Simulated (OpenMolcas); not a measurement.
Multiconfigurational calculation for Nb⁴⁺ complex

System: Nb⁴⁺ with 6 ligands (H2O; octahedron, 2.15 Å), with no charges around it.
Method: state-averaged SS-CASPT2, IPEA shift 0.25, imaginary shift 0.1 hartree, closed shells 4s 4p of the metal and the valence shells of the ligands correlated, active space 1 electron in the shell 4d, basis ANO-RCC-VTZP on the metal and ANO-RCC-VDZP on the ligands, DKH2 scalar Hamiltonian, spin-orbit coupling by RASSI with atomic mean-field integrals (OpenMolcas).

The input:
```
&GATEWAY
Coord
19

Nb 0.0 0.0 0.0
O 2.150000 0.000000 0.000000
H 2.726978 0.779741 0.000000
H 2.726978 -0.779741 0.000000
O 0.000000 2.150000 0.000000
H 0.000000 2.726978 0.779741
H 0.000000 2.726978 -0.779741
O -2.150000 0.000000 0.000000
H -2.726978 0.779741 0.000000
H -2.726978 -0.779741 0.000000
O 0.000000 -2.150000 0.000000
H 0.000000 -2.726978 0.779741
H 0.000000 -2.726978 -0.779741
O 0.000000 0.000000 2.150000
H 0.779741 0.000000 2.726978
H -0.779741 0.000000 2.726978
O 0.000000 0.000000 -2.150000
H 0.779741 0.000000 -2.726978
H -0.779741 0.000000 -2.726978
Basis=Nb.ANO-RCC-VTZP,H.ANO-RCC-VDZP,O.ANO-RCC-VDZP
Group=XYZ
NoMove
AngMom=0.0 0.0 0.0
AMFI
RICD
&SEWARD
&RASSCF
FileOrb=start.orb
Symmetry=1
Spin=2
nActEl=1 0 0
Inactive=24 24
Ras2=5 0
CIRoot=5 5 1
SDav=5
CIMx=300
Iter=150 100
PrWF=0.3
OrbListing=Nothing
MaxOrb=0
LevShft=1.0
>>> COPY $Project.JobIph JOB001
&RASSI
NrOfJobIphs=1 5
1 2 3 4 5
IphNames
JOB001
EJob
SpinOrbit
DIPRint=1.0
SOCoupling=1000.0
Subsets=2
Property=9
'ANGMOM' 1 'ANGMOM' 2 'ANGMOM' 3 'MLTPL  1' 1 'MLTPL  1' 2 'MLTPL  1' 3
'AMFI' 1 'AMFI' 2 'AMFI' 3
SOProperty=3
'ANGMOM' 1 'ANGMOM' 2 'ANGMOM' 3
>>> COPY JOB001 $Project.JobIph
&CASPT2
Multistate=5 1 2 3 4 5
NoMult
Frozen=11 9
IPEA=0.25
Imaginary=0.1
MaxIter=60
WThr=0.0 0.3 0.05
PrWF=0.5
NoMix
```

The file start.orb holds starting orbitals from an earlier step. A driver script formed the levels outside the program, from RASSI's spin-orbit matrix and the CASPT2 energies (for multi-state variants, the effective Hamiltonian), averaged over the components of each term or state. The log and the time are those of the CASPT2 step.

Launched with:
```bash
OMP_NUM_THREADS=1 MOLCAS_MEM=2457 MOLCAS_PROJECT=a pymolcas a.inp > a.log  # once for each step of the input, in one work folder
```

Log (extracts):
```
--- CASPT2 ---
Orbital specifications:
      -----------------------

      Symmetry species                           1   2
                                                ag  au
      Frozen orbitals                           11   9
      Inactive orbitals                         13  15
      Active orbitals                            5   0
      Secondary orbitals                        79  80
      Deleted orbitals                           0   0
      Number of basis functions                108 104
Type of calculation                        SS-CASPT2
      Fock operator                              state-specific
      IPEA shift                                 0.25
      Real shift                                 0.00
      Imaginary shift                            0.10
      The input orbitals will be transformed to quasi-canonical
Reference energy:       -4271.8758325254
      E2 (Non-variational):      -1.6200284761
      Shift correction:          -0.0013374119
      E2 (Variational):          -1.6213658880
      Total energy:           -4273.4971984134
      Residual norm:              0.0000005010
      Reference weight:           0.70150
      Contributions to the CASPT2 correlation energy
      Active & Virtual Only:         -0.0000000004
      One Inactive Excited:          -0.0690963146
      Two Inactive Excited:          -1.5509321612
Reference energy:       -4271.8758325254
      E2 (Non-variational):      -1.6200094453
      Shift correction:          -0.0013370880
      E2 (Variational):          -1.6213465333
      Total energy:           -4273.4971790587
      Residual norm:              0.0000005201
      Reference weight:           0.70151
      Contributions to the CASPT2 correlation energy
      Active & Virtual Only:         -0.0000000004
      One Inactive Excited:          -0.0690840073
      Two Inactive Excited:          -1.5509254376
::    CASPT2 Root  1     Total energy:  -4273.49719841
::    CASPT2 Root  2     Total energy:  -4273.49717906
::    CASPT2 Root  3     Total energy:  -4273.49716777
::    CASPT2 Root  4     Total energy:  -4273.37372310
::    CASPT2 Root  5     Total energy:  -4273.37370850
```

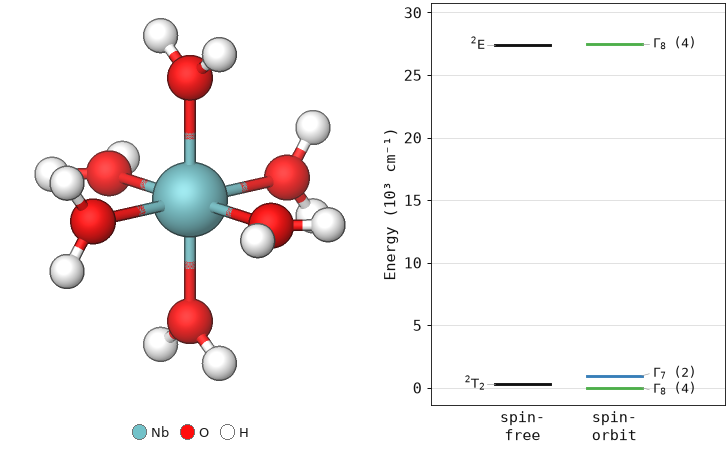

Nb⁴⁺ (4d) with 6 ligands, H₂O, at 2.15 Å (arrangement: octahedron, Th), and its levels. Labels give the representation in O, Td, D4 or D3 as the site allows (double group for half-integer spin) where it could be assigned and, in brackets, the degeneracy; spin-free states, where drawn, share the zero of the spin-orbit levels. The ground level is Γ₈, 4-fold degenerate, 100 % from states of spin multiplicity 2. The next level lies at 951 cm⁻¹ (Γ₇). The lowest spin-free state is ²T₂; of the same spin there follows at 27,100 cm⁻¹ (²E) above it. A ligand-field fit to the spin-free states gives |10Dq| = 27,100 cm⁻¹.

Summary:

- outcome: converged
- energy of the lowest spin-free term: −4273.49718 hartree
- energy of the lowest spin-orbit level: −4273.49870 hartree
- CASPT2 correlation energy: −1.6213 hartree
- largest spread among components of a term: 6.7 cm⁻¹
- lowest reference weight: 0.702
- hardware: 1 thread of Arm Neoverse V1, 24 GiB of memory available, shared host
- wall time: 47 s
- peak memory: 0.4 GiB

Notes:

Limits: covalent bonds, ligand orbitals missing from the active space; distances are set from ionic radii, not optimised.
